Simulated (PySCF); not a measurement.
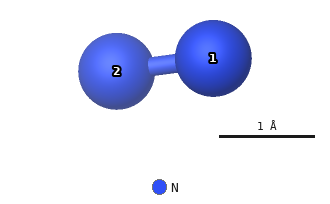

Fig. 1: The structure (ball-and-stick view, seen at a tilt; atoms are numbered from 1 in the order of the input). Bond lengths as drawn: N–N 1.09 Å.

Run report: N$_{2}$, single-point calculation

The run: single-point calculation of N$_{2}$. Method and program: RKS-based PBE, N def2-TZVPD; non-relativistic Hamiltonian; density fitting (PySCF 2.14.0).

The geometry comes from this level: PBE0.

Input file:
```python
from pyscf import gto, scf, dft
mol = gto.M(atom='''
N      0.000000     0.000000    -0.544706
N      0.000000    -0.000000     0.544706''',
    basis={'N': 'def2-TZVPD'},
    charge=0, spin=0)
mf = dft.RKS(mol, xc='PBE')
mf.grids.atom_grid = (75, 302)
aux = {'N': 'def2-universal-JKFIT'}
mf = mf.density_fit(auxbasis=aux)
mf.conv_tol = 1e-09
mf.diis_space = 10
mf.max_cycle = 60
mf.verbose = 4
mf.kernel()
```

The script is an equivalent of the set-up of the self-consistent field. The run itself was carried out by a driver, which started from the orbitals of the step before it where there was one and computed the further properties.

Launched with:
```bash
OMP_NUM_THREADS=4 python axn.py task.json out
```

The program's output:
```
init E= -109.450957076588
  HOMO = -0.377858975548925  LUMO = -0.067371142576535  gap/eV = 8.44880
cycle= 1 E= -109.45219728599  delta_E= -0.00124  |g|= 0.0151  |ddm|= 0.13
  HOMO = -0.374358881538633  LUMO = -0.0643675608683773  gap/eV = 8.43529
cycle= 2 E= -109.452210129651  delta_E= -1.28e-05  |g|= 0.0109  |ddm|= 0.0167
  HOMO = -0.377257497157515  LUMO = -0.0669262371135186  gap/eV = 8.44454
cycle= 3 E= -109.452235065712  delta_E= -2.49e-05  |g|= 0.00124  |ddm|= 0.00779
  HOMO = -0.377013779198357  LUMO = -0.0666722028280741  gap/eV = 8.44482
cycle= 4 E= -109.452235390863  delta_E= -3.25e-07  |g|= 0.000123  |ddm|= 0.000845
  HOMO = -0.37697898656269  LUMO = -0.0666494382580206  gap/eV = 8.44450
cycle= 5 E= -109.452235393825  delta_E= -2.96e-09  |g|= 7.54e-06  |ddm|= 0.000112
  HOMO = -0.376982922660424  LUMO = -0.0666525966484667  gap/eV = 8.44452
Extra cycle  E= -109.45223539383  delta_E= -4.95e-12  |g|= 6.08e-06  |ddm|= 1.02e-05
converged SCF energy = -109.45223539383
```

Results in brief:

| quantity | value |
| --- | --- |
| outcome | converged |
| total energy | −109.452235 hartree |
| HOMO | −10.26 eV |
| LUMO | −1.81 eV |
| dipole moment | 0.00 D |
| hardware | 4 threads of Arm Neoverse V1, 112 GiB of memory available, shared host |
| wall time | 0.7 s (CPU time 1.5 s) |
| peak memory | 0.55 GiB |
